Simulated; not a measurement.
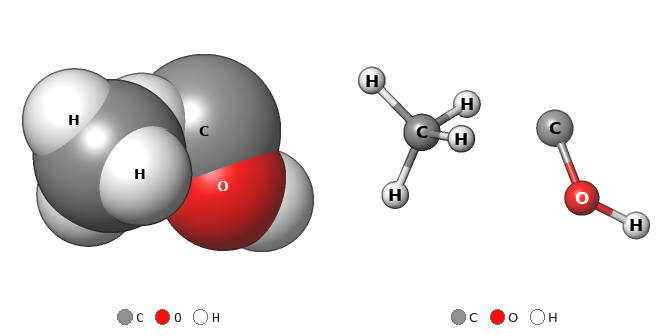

Source: calculation with the program.

The same structure drawn twice, from different directions.

Charge +1, singlet.

Describe the molecule.

The species is C2H5O(+). Judged by distances it falls into 2 fragments: CH4, CHO. This geometry has Cs symmetry. Coordination: 1 C tetrahedral; 1 O bent.

Time and hardware: a run of the PBE0-D4/def2-TZVP calculation behind this (8 atoms in its input) needed 20 s (wall time) on 2 threads of Arm Neoverse N1. The host was shared with other jobs. The program was a development build.
